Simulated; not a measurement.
# Dielectric response of NaI (001) films, part 2 of 5

How well do thin rocksalt NaI (001) films screen a perpendicular field?

Plane-wave DFT, PBEsol, built-in PAW (the session's first sound run).

So far. Step 2 (Relaxing the film, 6 atoms, units 3): The gap is 3.73 eV, with the valence edge 5.95 eV and the conduction edge 2.22 eV under the upper vacuum level.

## 3. The relaxed film, single point, 6 atoms, units 3

The film was relaxed beforehand; a single point on the relaxed positions gives its levels and potential.

The input, input.yaml:

```yaml
crystal:
  lattice:
    - [4.57498087, 0.0, 0.0]
    - [0.0, 4.57498087, 0.0]
    - [0.0, 0.0, 24.47]
  atoms:
    - { symbol: Na, position: [0.5, 0.5, 0.3731371911] }
    - { symbol: I, position: [0.0, 0.0, 0.367675752] }
    - { symbol: Na, position: [0.0, 0.0, 0.4999999904] }
    - { symbol: I, position: [0.5, 0.5, 0.500000026] }
    - { symbol: Na, position: [0.5, 0.5, 0.6268627909] }
    - { symbol: I, position: [0.0, 0.0, 0.6323242496] }
kpoints:
  mp_grid: { grid: [6, 6, 1] }
hamiltonian:
  xc: pbesol
scf:
  occupations: { method: fixed }
  convergence: { dr2_threshold: 1.0e-09 }
efield:
  axis: 3
  dipole_correction: true
  ramp_position: 0.97
  ramp_width: 0.06
output:
  eigenvalues: true
  write_potential: true
  write_density: true
  volumetric_format: npy
```

On the command line:

```sh
$ dft run input.yaml --threads 4 --pin off --max-ram 12288MiB --backend cpu --events-out ev --progress --plain --runs-dir out
```

Numbers of over 12 decimals in the logs are rounded to 6 here.

Output:

```text
[...]
Crystal: 6 atoms, lattice volume = 512.168 Å³
Basis set: ecut = 420 eV, 10041 PW (Γ)
Bands: 47, of which v1, the nominal top of the filled ones, is band 39 counted from 1 (38 counted from 0)
Symmetry: 8 space group operations
k-points: 10 of 36
[...]
SCF iter   1: F=—  HF=-26731.719624 eV  |F-HF|=—  |Δ(HF+E_count)|=         —  Δρ=1.45e-3  dr2=1.20e-2  ethr=1.77e-3  p=-0.000 e·Å  D=-1.53e-7 V/Å  ΔV_dip=0.00 eV  dr2_dipole=7.49e-11  V_vac-E_F(+/−)=6.13/6.13 eV  ⟨swp⟩=6.7  Hψ=1804  notcnv=0  defer=50
[...]
SCF iter   8: F=-26731.718334 eV  HF=-26731.718334 eV  |F-HF|=2.39e-9  |Δ(HF+E_count)|=   2.01e-8  Δρ=1.27e-7  dr2=1.25e-10  ethr=1.28e-12  p=0.000 e·Å  D=9.92e-8 V/Å  ΔV_dip=-0.00 eV  dr2_dipole=1.26e-12  V_vac-E_F(+/−)=5.95/5.95 eV  ⟨swp⟩=19.7  Hψ=2691  notcnv=0
SCF 1 converged in 8 iterations: F = -26731.718334 eV  dr2 = 1.25e-10
[...]
WARN: The output density's exchange-correlation potential varies sharply where the density is thin. Do not read a vacuum level from v_tot or v_xc, or from such a field of the output density. On a cell that repeats whose density bears no net charge and no dipole along the vacuum's axis use v_es (v_loc + v_h of the components); under efield.dipole_correction with no amplitude use v_es + v_field, which holds any externa [...]
SCF converged after 8 iterations
Free energy (F): -26731.718334 eV
[...]
Internal energy: -26731.718334 eV  (E = F + TS)
E sigma→0 (E₀):  -26731.718334 eV
Fermi energy:    -2.432688 eV
Dipole field:    D = -0.000001 V/Å  (p = -0.000002 e·Å, saw-weighted, corrected)
Work function:   Φ+ = 5.9514 eV   Φ− = 5.9514 eV
[...]
--- Band table (eV; the first three rows and the last of 10) ---
  k-point 0: bands = [... 35 lower, -2.6433, -2.6297, -2.4327, -2.4327, 1.2975, 1.9705, 2.4307, 3.2674, ... 4 higher]
  k-point 1: bands = [... 35 lower, -2.7263, -2.6134, -2.5242, -2.4384, 1.8326, 2.2528, 2.7593, 3.4090, ... 4 higher]
  k-point 2: bands = [... 35 lower, -2.7004, -2.6774, -2.5515, -2.4733, 2.6401, 2.8000, 2.9539, 3.7312, ... 4 higher]
  k-point 9: bands = [... 35 lower, -3.2822, -3.2822, -2.8841, -2.7711, 2.1544, 2.7001, 2.7287, 3.5279, ... 4 higher]
```

Run time: 6.9 s. Hardware: 4 threads of Arm Neoverse V1, shared host; peak memory 0.92 GiB.

Reading the cycles: dr2 is the Hartree energy of the density residual (eV), the measure of convergence; HF is the Harris–Foulkes estimate of the energy, which meets the free energy F at convergence.

Numbers from this step:

| Property | Result |
| --- | --- |
| dipole along the normal | -2.39e-6 e·Å |

Running mean over 3.235 Å of the planar mean; the ramp of the sawtooth is left out. The electron's electrostatic potential energy less the highest filled level by z:

```
z (Å)  electron's electrostatic potential energy less the highest filled level (eV)
    3                                                                          5.95
    4                                                                          5.95
    5                                                                          5.95
    6                                                                          5.85
    7                                                                          4.72
    8                                                                          2.14
    9                                                                          1.35
   10                                                                          1.29
   11                                                                          1.20
   12                                                                          1.32
   13                                                                          1.30
   14                                                                          1.18
   15                                                                          1.32
   16                                                                          1.52
   17                                                                          3.53
   18                                                                          5.58
   19                                                                          5.93
   20                                                                          5.95
   21                                                                          5.95
```

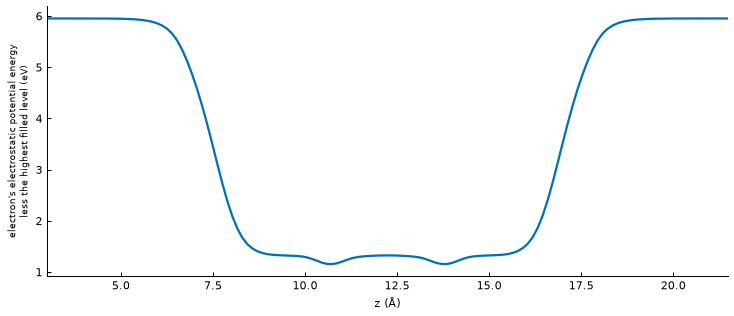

Electron's electrostatic potential energy less the highest filled level, plotted against z.

The gap is 3.73 eV, with the valence edge 5.95 eV and the conduction edge 2.22 eV under the upper vacuum level.

## 4. Atoms held, 6 atoms, units 3, field 0.1 V/Å

A sawtooth potential applies the field, turning back in the middle of the vacuum. With the dipole correction the typed value is the field outside the slab. The induced dipole is small, so the SCF threshold is tight.

Changes to input.yaml since step 3:

```diff
@@ -18,3 +18,3 @@
   occupations: { method: fixed }
-  convergence: { dr2_threshold: 1.0e-09 }
+  convergence: { dr2_threshold: 1.0e-10 }
 efield:
@@ -22,6 +22,6 @@
   dipole_correction: true
-  ramp_position: 0.97
-  ramp_width: 0.06
+  ramp_position: 0.9685
+  ramp_width: 0.063
+  amplitude: 0.1
 output:
-  eigenvalues: true
   write_potential: true
```

Output:

```text
[...]
Crystal: 6 atoms, lattice volume = 512.168 Å³
Basis set: ecut = 420 eV, 10041 PW (Γ)
Bands: 47, of which v1, the nominal top of the filled ones, is band 39 counted from 1 (38 counted from 0)
Symmetry: 8 space group operations
k-points: 10 of 36
[...]
SCF iter  11: F=-26731.722457 eV  HF=-26731.722457 eV  |F-HF|=6.18e-11  |Δ(HF+E_count)|=  6.11e-10  Δρ=6.97e-8  dr2=1.29e-11  ethr=1.00e-12  p=0.082 e·Å  D=2.91e-2 V/Å  ΔV_dip=-0.71 eV  dr2_dipole=8.65e-14  V_vac-E_F(+/−)=6.65/5.14 eV  ⟨swp⟩=19.9  Hψ=2645  notcnv=0
SCF 1 converged in 11 iterations: F = -26731.722457 eV  dr2 = 1.29e-11
[...]
SCF converged after 11 iterations
[...]
Free energy (F): -26731.722457 eV
[...]
Internal energy: -26731.722457 eV  (E = F + TS)
E sigma→0 (E₀):  -26731.722457 eV
Fermi energy:    -2.408388 eV
Dipole field:    D = 0.029136 V/Å  (p = 0.082468 e·Å, saw-weighted, corrected)
Work function:   not extracted (applied field tilts the vacuum); planar V_es + V_field profile in the machine report
[...]
--- Band table (eV; the first three rows and the last of 10) ---
  k-point 0: bands = [... 35 lower, -2.6609, -2.6206, -2.4084, -2.4084, 1.2778, 1.9774, 2.4310, 2.9935, ... 4 higher]
  k-point 1: bands = [... 35 lower, -2.7154, -2.6355, -2.5143, -2.4094, 1.7987, 2.2702, 2.7607, 3.1856, ... 4 higher]
  k-point 2: bands = [... 35 lower, -2.7422, -2.6280, -2.5975, -2.4208, 2.5672, 2.8409, 2.9682, 3.6036, ... 4 higher]
  k-point 9: bands = [... 35 lower, -3.2697, -3.2697, -2.9380, -2.7185, 2.1363, 2.7156, 2.7274, 3.5219, ... 4 higher]
```

It took 8.3 s on 4 threads; peak memory 0.91 GiB.

This step gave:

* gap on the k-mesh: 3.686 eV
* dipole along the normal: 0.08247 e·Å

The dipole is 0.0825 e·Å, and the gap on the mesh 3.686 eV.

## 5. Single point, 6 atoms, units 3, field -0.1 V/Å

Changes to input.yaml since step 4:

```diff
@@ -24,3 +24,3 @@
   ramp_width: 0.063
-  amplitude: 0.1
+  amplitude: -0.1
 output:
```

Output:

```text
[...]
Crystal: 6 atoms, lattice volume = 512.168 Å³
Basis set: ecut = 420 eV, 10041 PW (Γ)
Bands: 47, of which v1, the nominal top of the filled ones, is band 39 counted from 1 (38 counted from 0)
Symmetry: 8 space group operations
k-points: 10 of 36
[...]
k-point 0: bands = [... 35 lower, -2.6609, -2.6206, -2.4084, -2.4084, 1.2778, 1.9774, 2.4310, 2.9935, ... 4 higher]
  k-point 1: bands = [... 35 lower, -2.7154, -2.6355, -2.5143, -2.4094, 1.7987, 2.2702, 2.7607, 3.1857, ... 4 higher]
  k-point 2: bands = [... 35 lower, -2.7422, -2.6280, -2.5975, -2.4208, 2.5672, 2.8409, 2.9682, 3.6036, ... 4 higher]
  k-point 9: bands = [... 35 lower, -3.2697, -3.2697, -2.9380, -2.7185, 2.1363, 2.7156, 2.7274, 3.5219, ... 4 higher]
[key lines of the parts left out:]
SCF converged after 11 iterations
Free energy (F): -26731.722457 eV
Fermi energy:    -2.408389 eV
Dipole field:    D = -0.029136 V/Å  (p = -0.082468 e·Å, saw-weighted, corrected)
```

Elapsed: 7.7 s, on 4 threads; peak memory 0.91 GiB.

The dipole is -0.0825 e·Å, and the gap on the mesh 3.686 eV.

## 6. Response with the atoms held, 6 atoms, units 3

This step: plane-wave DFT, PBEsol, built-in PAW; response to a field along the normal, atoms held.

The two fields give this film's response with the atoms held: the electronic part.

This step gave:

* equivalent conductor thickness p/(ε₀AE): 7.130 Å
* distance between the outer atoms: 6.476 Å
* thickness: 9.705 Å

Local field over the applied field, running mean. From the potentials at -0.1 and 0.1 V/Å; running mean over 3.235 Å, taken twice. The local field over applied field by z:

```
z (Å)  local field over applied field
    5                           0.963
    6                           0.867
    7                           0.698
    8                           0.503
    9                           0.357
   10                           0.293
   11                           0.285
   12                           0.289
   13                           0.287
   14                           0.285
   15                           0.317
   16                           0.425
   17                           0.605
   18                           0.795
   19                           0.928
   20                           0.985
```

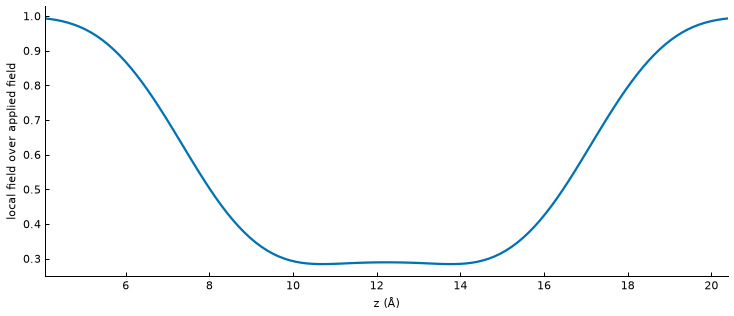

Local field over applied field against z.

Electrons, planar mean, per unit field. The induced electron density by z:

```csv
z (Å),induced electron density (e/Å³ per V/Å)
5,3.1e-5
6,2.5e-4
7,0.00154
8,0.00290
9,-1.7e-5
10,-0.00165
11,0.00113
12,8.0e-4
13,-0.00130
14,7.3e-4
15,9.2e-4
16,-0.00124
17,-0.00272
18,-6.3e-4
19,-8.6e-5
20,-9.5e-6
```

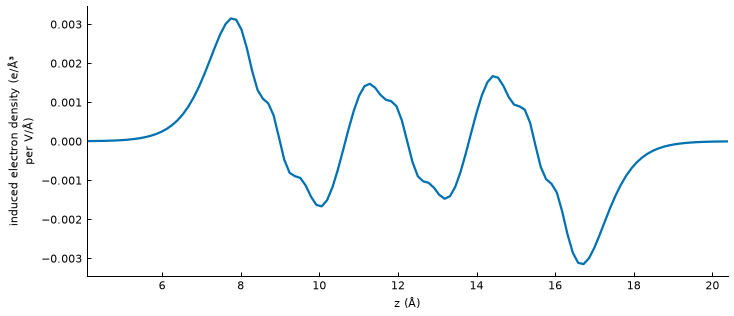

Induced electron density, plotted against z.

By hand: between -0.1 and 0.1 V/Å the dipole changes by 0.1649 e·Å, a slope of 0.8247 e·Å²/V. A perfect conductor of thickness t has p = ε₀AEt, so t = 180.95 × 0.8247 / 20.930 = 7.13 Å (e/ε₀ = 180.95 V·Å, A in Å²).

The induced dipole is that of a conductor 7.13 Å thick.

## 7. Field on, atoms free, 6 atoms, field 0.05 V/Å

This step: plane-wave DFT, PBEsol, built-in PAW.

Now the atoms may follow the field. A weak field makes forces of meV/Å to tens of meV/Å, so the force tolerance is set well below the usual one.

Changes to input.yaml since step 5:

```diff
@@ -22,5 +22,8 @@
   dipole_correction: true
-  ramp_position: 0.9685
-  ramp_width: 0.063
-  amplitude: -0.1
+  ramp_position: 0.97
+  ramp_width: 0.06
+  amplitude: 0.05
+relax:
+  f_tol: 0.0006
+  max_steps: 70
 output:
```

Output:

```text
[...]
Crystal: 6 atoms, lattice volume = 512.168 Å³
Basis set: ecut = 420 eV, 10041 PW (Γ), exchange–correlation on 64×64×360 points (8 copies of the dense FFT grid, shifted against one another)
Bands: 47, of which v1, the nominal top of the filled ones, is band 39 counted from 1 (38 counted from 0)
Symmetry: 8 space group operations
k-points: 10 of 36
[...]
SCF iter  11: F=-26731.719417 eV  HF=-26731.719417 eV  |F-HF|=2.51e-10  |Δ(HF+E_count)|=   1.14e-9  Δρ=6.03e-8  dr2=1.09e-11  ethr=1.00e-12  p=0.041 e·Å  D=1.46e-2 V/Å  ΔV_dip=-0.36 eV  dr2_dipole=1.25e-13  V_vac-E_F(+/−)=6.31/5.55 eV  ⟨swp⟩=6.7  Hψ=2110  notcnv=0
SCF 1 converged in 11 iterations: F = -26731.719417 eV  dr2 = 1.09e-11
[...]
relax step   1: F+E_penalty+E_count = -26731.71941651 eV  Δ(F+E_penalty+E_count) = +0.000e0 eV  max|allowed force component| = 1.751e-2 eV/Å  Δτ_max = 0.0000 Å  (11 SCF iters, accepted)
[...]
SCF iter   7: F=-26731.719660 eV  HF=-26731.719659 eV  |F-HF|=3.20e-10  |Δ(HF+E_count)|=   4.47e-9  Δρ=1.03e-7  dr2=4.66e-11  ethr=1.00e-12  p=0.049 e·Å  D=1.72e-2 V/Å  ΔV_dip=-0.42 eV  dr2_dipole=2.41e-12  V_vac-E_F(+/−)=6.28/5.58 eV  ⟨swp⟩=5.0  Hψ=2435  notcnv=0
SCF 2 converged in 7 iterations: F = -26731.719660 eV  dr2 = 4.66e-11
relax step   2: F+E_penalty+E_count = -26731.71965950 eV  Δ(F+E_penalty+E_count) = -2.430e-4 eV  max|allowed force component| = 7.110e-3 eV/Å  Δτ_max = 0.0061 Å  (7 SCF iters, accepted)
SCF iter   1: F=—  HF=-26731.719582 eV  |F-HF|=—  |Δ(HF+E_count)|=         —  Δρ=2.34e-5  dr2=3.41e-5  ethr=2.45e-7  p=0.049 e·Å  D=1.72e-2 V/Å  ΔV_dip=-0.42 eV  dr2_dipole=2.17e-5  V_vac-E_F(+/−)=6.28/5.58 eV  ⟨swp⟩=4.9  Hψ=860  notcnv=0  defer=60
[...]
SCF iter   7: F=-26731.719689 eV  HF=-26731.719689 eV  |F-HF|=4.73e-11  |Δ(HF+E_count)|=   1.14e-9  Δρ=3.90e-8  dr2=7.75e-12  ethr=1.00e-12  p=0.052 e·Å  D=1.84e-2 V/Å  ΔV_dip=-0.45 eV  dr2_dipole=3.70e-14  V_vac-E_F(+/−)=6.27/5.60 eV  ⟨swp⟩=6.9  Hψ=2198  notcnv=0
SCF 3 converged in 7 iterations: F = -26731.719689 eV  dr2 = 7.75e-12
relax step   3: F+E_penalty+E_count = -26731.71968915 eV  Δ(F+E_penalty+E_count) = -2.965e-5 eV  max|allowed force component| = 7.731e-4 eV/Å  Δτ_max = 0.0023 Å  (7 SCF iters, accepted)
SCF iter   1: F=—  HF=-26731.719689 eV  |F-HF|=—  |Δ(HF+E_count)|=         —  Δρ=2.67e-6  dr2=1.50e-7  ethr=3.80e-9  p=0.052 e·Å  D=1.84e-2 V/Å  ΔV_dip=-0.45 eV  dr2_dipole=1.22e-9  V_vac-E_F(+/−)=6.27/5.60 eV  ⟨swp⟩=3.2  Hψ=774  notcnv=0  defer=60
[...]
SCF iter   4: F=-26731.719689 eV  HF=-26731.719689 eV  |F-HF|=1.24e-10  |Δ(HF+E_count)|=  4.77e-10  Δρ=1.21e-7  dr2=6.47e-11  ethr=1.00e-12  p=0.052 e·Å  D=1.84e-2 V/Å  ΔV_dip=-0.45 eV  dr2_dipole=8.35e-14  V_vac-E_F(+/−)=6.27/5.60 eV  ⟨swp⟩=5.2  Hψ=2309  notcnv=0
SCF 4 converged in 4 iterations: F = -26731.719689 eV  dr2 = 6.47e-11
relax step   4: F+E_penalty+E_count = -26731.71968946 eV  Δ(F+E_penalty+E_count) = -3.093e-7 eV  max|allowed force component| = 2.827e-4 eV/Å  Δτ_max = 0.0003 Å  (4 SCF iters, accepted)
NSCF: frozen V_eff on 10 k-points
[...]
SCF converged after 4 iterations
[...]
Free energy (F): -26731.719689 eV
[...]
Internal energy: -26731.719689 eV  (E = F + TS)
E sigma→0 (E₀):  -26731.719689 eV
Fermi energy:    -2.431984 eV
Dipole field:    D = 0.018417 V/Å  (p = 0.052128 e·Å, saw-weighted, corrected)
Work function:   not extracted (applied field tilts the vacuum); planar V_es + V_field profile in the machine report
[...]
--- Forces (eV/Å), atoms counted from 1 ---
  atom   1  Na    -0.00000000     0.00000000    -0.00011754
  atom   2  I      0.00000000     0.00000000    -0.00004105
  atom   3  Na     0.00000000     0.00000000     0.00028347
  atom   4  I     -0.00000000     0.00000000     0.00000776
  atom   5  Na    -0.00000000     0.00000000    -0.00011433
  atom   6  I     -0.00000000     0.00000000    -0.00001341
  max |Σ_I F_I| component: 4.90e-6 eV/Å
--- Band table (eV; the first three rows and the last of 10) ---
  k-point 0: bands = [... 35 lower, -2.6448, -2.6300, -2.4320, -2.4320, 1.2959, 1.9705, 2.4303, 3.2012, ... 4 higher]
  k-point 1: bands = [... 35 lower, -2.7264, -2.6151, -2.5243, -2.4375, 1.8299, 2.2535, 2.7588, 3.3635, ... 4 higher]
  k-point 2: bands = [... 35 lower, -2.7062, -2.6725, -2.5550, -2.4705, 2.6334, 2.8040, 2.9536, 3.7127, ... 4 higher]
  k-point 9: bands = [... 35 lower, -3.2820, -3.2820, -2.8874, -2.7690, 2.1533, 2.7008, 2.7281, 3.5267, ... 4 higher]
--- Relaxed structure (4 steps of the walk, 4 accepted, 0 SCFs on fresh bases) ---
  F+E_penalty+E_count = -26731.71968946 eV   max|allowed force component| = 2.827e-4 eV/Å
  atoms:
    - { symbol: Na, position: [0.500000, 0.500000, 0.373473] }
    - { symbol: I, position: [0, 0.0, 0.367348] }
    - { symbol: Na, position: [0, 0.0, 0.500066] }
    - { symbol: I, position: [0.500000, 0.500000, 0.499994] }
    - { symbol: Na, position: [0.500000, 0.500000, 0.627143] }
    - { symbol: I, position: [0, 0.0, 0.631976] }
```

It took 17 s on 4 threads; peak memory 0.88 GiB; 67 s of CPU time.

Relaxation path:

| step | energy less that of the first step (eV) | largest force component (eV/Å) |
| --- | --- | --- |
| 1 | 0.0000 | 0.0175 |
| 2 | -0.0002 | 0.0071 |
| 3 | -0.0003 | 0.0008 |
| 4 | -0.0003 | 0.0003 |

The run keeps the 8 symmetry operations that it works with, so distortions that break them were not tested.

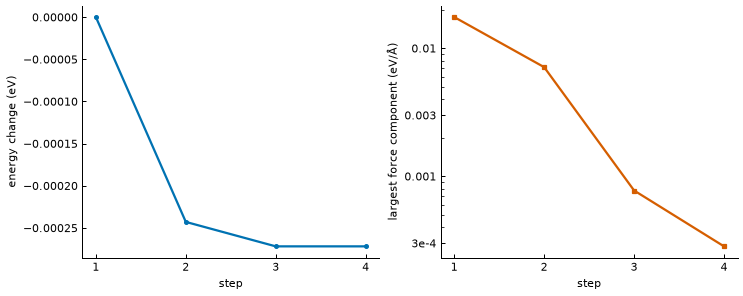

Energy and largest force along the relaxation.

The relaxed structure:

```xyz
6
Lattice="4.5750 0.0000 0.0000 0.0000 4.5750 0.0000 0.0000 0.0000 24.4700" Properties=species:S:1:pos:R:3
Na    2.2875    2.2875    9.1389
I     0.0000    0.0000    8.9890
Na    0.0000    0.0000   12.2366
I     2.2875    2.2875   12.2349
Na    2.2875    2.2875   15.3462
I     0.0000    0.0000   15.4645
```

This step gave:

```
gap on the k-mesh       : 3.728 eV
dipole along the normal : 0.05213 e·Å
```

The relaxation took 4 steps and lowered the energy by 2.7e-4 eV; the largest force on the free atoms ends at 2.8e-4 eV/Å.

The dipole is 0.0521 e·Å, and the gap on the mesh 3.728 eV.

## 8. Field on, atoms free, 6 atoms, field -0.05 V/Å

The opposite sign, again from the field-free geometry; the difference of the two cancels what relaxes without a field.

Changes to input.yaml since step 7:

```diff
@@ -24,3 +24,3 @@
   ramp_width: 0.06
-  amplitude: 0.05
+  amplitude: -0.05
 relax:
```

Output:

```text
[...]
Crystal: 6 atoms, lattice volume = 512.168 Å³
Basis set: ecut = 420 eV, 10041 PW (Γ), exchange–correlation on 64×64×360 points (8 copies of the dense FFT grid, shifted against one another)
Bands: 47, of which v1, the nominal top of the filled ones, is band 39 counted from 1 (38 counted from 0)
Symmetry: 8 space group operations
k-points: 10 of 36
[...]
F+E_penalty+E_count = -26731.71968946 eV   max|allowed force component| = 2.828e-4 eV/Å
  atoms:
    - { symbol: Na, position: [0.500000, 0.500000, 0.372857] }
    - { symbol: I, position: [0, 0.0, 0.368024] }
    - { symbol: Na, position: [0, 0.0, 0.499934] }
    - { symbol: I, position: [0.500000, 0.500000, 0.500006] }
    - { symbol: Na, position: [0.500000, 0.500000, 0.626527] }
    - { symbol: I, position: [0, 0.0, 0.632652] }
[key lines of the parts left out:]
SCF converged after 4 iterations
Free energy (F): -26731.719689 eV
Fermi energy:    -2.431984 eV
Dipole field:    D = -0.018416 V/Å  (p = -0.052126 e·Å, saw-weighted, corrected)
```

The job ended after 17 s (4 threads; peak memory 0.88 GiB; 67 s of CPU time).

The steps of the relaxation:

```
step  energy less that of the first step (eV)  largest force component (eV/Å)
   1                                   0.0000                          0.0175
   2                                  -0.0002                          0.0071
   3                                  -0.0003                          0.0008
   4                                  -0.0003                          0.0003
```

The run keeps the 8 symmetry operations that it works with, so distortions that break them were not tested.

The relaxed structure:

```xyz
6
Lattice="4.5750 0.0000 0.0000 0.0000 4.5750 0.0000 0.0000 0.0000 24.4700" Properties=species:S:1:pos:R:3
Na    2.2875    2.2875    9.1238
I     0.0000    0.0000    9.0055
Na    0.0000    0.0000   12.2334
I     2.2875    2.2875   12.2351
Na    2.2875    2.2875   15.3311
I     0.0000    0.0000   15.4810
```

The relaxation took 4 steps and lowered the energy by 2.7e-4 eV; the largest force on the free atoms ends at 2.8e-4 eV/Å.

The dipole is -0.0521 e·Å, and the gap on the mesh 3.728 eV.

(Continued in part 3 of 5.)

[Logs are printed without paths, hosts, clocks, repeated set-up lines and the standing remarks that a program may print on its own settings, such as how far it seeks lower states.]

[Hosts, paths, dates, database ids (printed as entryN), source tags and the programs' standing remarks are cut or masked in the printed files.]

[Maps of the electrostatic potential energy from the program leave out the sawtooth potential of an applied field or a dipole correction, so their vacuum need not be flat; planar profiles and work functions include it.]
